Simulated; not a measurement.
# YAs: electron bands

A single layer of YAs with a hexagonal cell, flat, with a = 4.699 Å in the plane. The bands below were computed with PBE (a plane-wave cutoff of 420 eV and 6 × 6 × 1 k-points). Dots are the computed points. Zero is the top of the valence band.

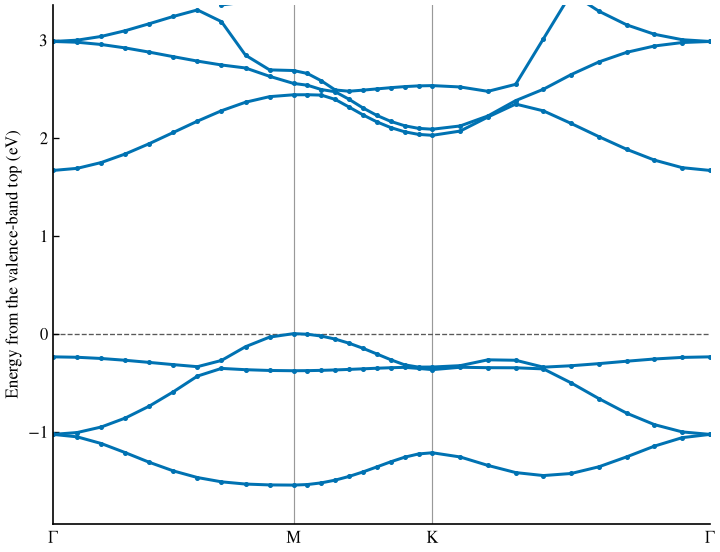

Along this path the valence-band top lies at M and the conduction-band bottom at Γ. That makes an indirect gap of 1.67 eV. Vertical transitions start at 1.90 eV, at Γ. The uppermost set of filled bands, three in number, spans 1.5 eV on these lines. PBE as a rule gives too small a gap, so the measured one is probably larger. Spin–orbit coupling isn't included.

Run time: 2.3 s on 8 threads of Arm Neoverse V1, shared host (SCF and bands, PBE, YAs, 2 atoms, k-mesh 6×6×1, cutoff 420 eV).
